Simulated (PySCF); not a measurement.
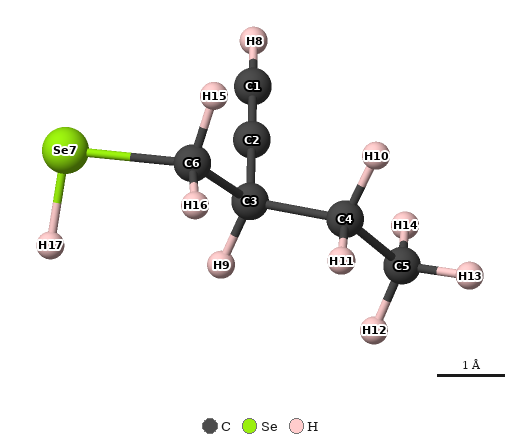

Fig. 1: The structure (ball-and-stick view, seen at a tilt; atoms are numbered from 1 in the order of the input).

## Run report: C$_{6}$H$_{10}$Se, NMR shielding calculation

C$_{6}$H$_{10}$Se, SMILES C#C[C@@H](CC)C[SeH], computed with GIAO revPBE/pcSseg-0 NMR shielding, non-relativistic, IEF-PCM acetonitrile (PySCF 2.14.0).

The geometry comes from this level: GFN2-xTB. It belongs to a series of runs on one base structure; here: solvent acetonitrile; revPBE/pcSseg-0. Figures and captions count atoms from 1; the log counts them from 0 in places.

**Input file**
```
{"job": {"kind": "nmr", "xc": "revPBE", "basis": "pcSseg-0", "solvent": "acetonitrile", "pop": false}, "charge": 0, "multiplicity": 1}
C      1.076133     1.028607    -2.192722
C      0.518161     0.705376    -1.185023
C     -0.109096     0.319276     0.066108
C     -0.090348    -1.208899     0.228119
C     -0.922208    -1.895354    -0.847913
C      0.617355     0.981104     1.235855
Se     0.479452     2.950101     1.227760
H      1.549629     1.314225    -3.083997
H     -1.153192     0.659668     0.050394
H      0.942745    -1.560016     0.174699
H     -0.483181    -1.465043     1.215404
H     -1.964993    -1.592373    -0.777122
H     -0.870283    -2.975507    -0.735314
H     -0.553882    -1.629637    -1.836271
H      1.688850     0.775718     1.193229
H      0.225880     0.631893     2.193500
H     -0.958019     2.972890     1.416338
```

The first line tells a small driver script what to run in PySCF; the rest is the geometry in Å.

Hardware: 1 CPU thread, shared host.

Run as:
```bash
OMP_NUM_THREADS=1 python <driver script> task.json out
```

**Log**
```
coarse grid: 63136 points
cycle   1  E = -2632.6264400793  dE = -1.016e+00  |g| = 4.321e-01  |ddm| = 4.324e+00
cycle   2  E = -2632.6068880054  dE =  1.955e-02  |g| = 4.927e-01  |ddm| = 1.140e+00
cycle   3  E = -2632.6726000045  dE = -6.571e-02  |g| = 7.559e-02  |ddm| = 6.806e-01
cycle   4  E = -2632.6737429580  dE = -1.143e-03  |g| = 3.850e-02  |ddm| = 1.530e-01
cycle   5  E = -2632.6740520135  dE = -3.091e-04  |g| = 1.785e-02  |ddm| = 5.848e-02
cycle   6  E = -2632.6741301906  dE = -7.818e-05  |g| = 3.449e-03  |ddm| = 1.873e-02
cycle   7  E = -2632.6741328373  dE = -2.647e-06  |g| = 1.365e-03  |ddm| = 5.432e-03
final grid: 134048 points
cycle   8  E = -2632.6740801927  dE =  1.362e-06  |g| = 2.692e-03  |ddm| = 6.154e-03
cycle   9  E = -2632.6740722195  dE =  7.973e-06  |g| = 6.118e-03  |ddm| = 1.097e-02
cycle  10  E = -2632.6740818001  dE = -9.581e-06  |g| = 1.137e-03  |ddm| = 7.622e-03
cycle  11  E = -2632.6740821277  dE = -3.276e-07  |g| = 7.735e-05  |ddm| = 1.091e-03
cycle  12  E = -2632.6740821293  dE = -1.610e-09  |g| = 1.007e-05  |ddm| = 1.222e-04
cycle  13  E = -2632.6740821294  dE = -1.819e-11  |g| = 1.719e-06  |ddm| = 1.378e-05
```

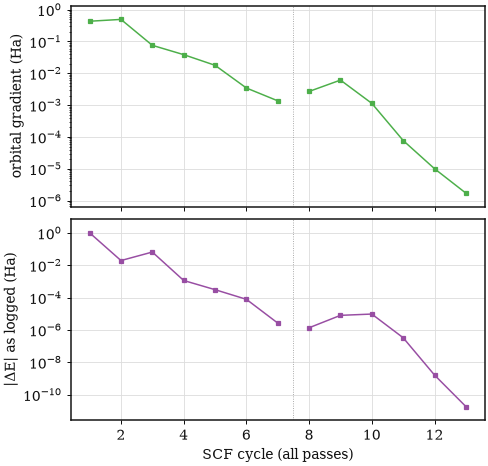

Fig. 2: Convergence of the self-consistent field: orbital gradient and size of the energy change against the SCF cycle. The dotted line marks the change from a coarse to the final integration grid. The first 7 cycles use a coarse grid, the final grid takes over at cycle 8, and the field converges after 13 cycles in all.

```
converged SCF energy = -2632.6740821294

GIAO shielding tensors (ppm)
atom      isotropic    diamagn.    paramagn.     s11        s22        s33       span
  0 C      115.059     269.260    -154.201     39.745     50.446    254.987    215.241
  1 C       99.596     279.575    -179.978      2.627      4.309    291.853    289.227
  2 C      147.766     239.310     -91.544    127.132    140.592    175.573     48.441
  3 C      156.439     244.213     -87.774    140.205    150.686    178.426     38.221
  4 C      173.221     245.812     -72.591    160.582    167.753    191.329     30.747
  5 C      152.645     245.522     -92.877    124.451    154.508    178.977     54.526
  6 Se    1813.697    2989.740   -1176.042   1438.380   1688.728   2313.984    875.605
  7 H       31.383      30.819       0.564     26.045     26.864     41.239     15.194
  8 H       31.139      30.412       0.727     27.555     32.014     33.847      6.291
  9 H       31.744      31.298       0.447     27.186     31.831     36.216      9.029
 10 H       31.613      31.551       0.062     25.988     32.008     36.844     10.856
 11 H       32.143      29.210       2.933     28.006     30.274     38.149     10.142
 12 H       31.963      29.207       2.756     27.223     28.935     39.731     12.509
 13 H       31.707      29.510       2.197     26.628     32.285     36.208      9.580
 14 H       31.159      30.098       1.061     25.180     31.664     36.633     11.453
 15 H       30.333      30.896      -0.563     22.332     31.831     36.836     14.504
 16 H       31.099      29.132       1.967     21.442     28.725     43.130     21.689
```

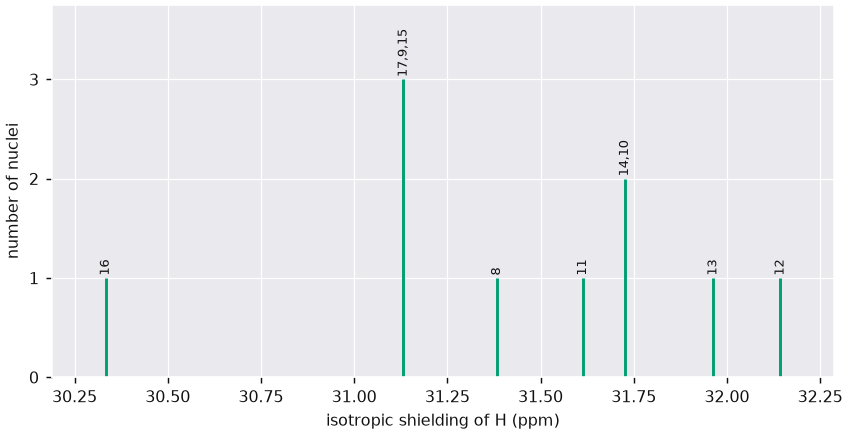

Fig. 3: Isotropic shieldings of the hydrogen nuclei in this fixed geometry, labelled by atom number; shielding grows to the right, so chemical shift grows to the left. The least shielded is H16 (30.3 ppm), the most shielded H12 (32.1 ppm).

**Results in brief**

- outcome: converged
- total energy: −2632.674082 hartree
- HOMO: −5.31 eV
- LUMO: −0.20 eV
- dipole moment: 2.65 D
- isotropic shielding, C: 99.6 to 173.2 ppm
- isotropic shielding, Se: 1813.7 ppm
- isotropic shielding, H: 30.3 to 32.1 ppm
- wall time: 50 s (CPU time 28 s; the host was busy)
- peak memory: 0.71 GiB

**Remarks**

Settings chosen away from the usual ones: solvent acetonitrile; revPBE/pcSseg-0. Spin–orbit coupling is left out, which matters for the heavy atoms.

Hardware: one thread of Intel Xeon at 2.5 GHz. The machine was shared with other jobs.
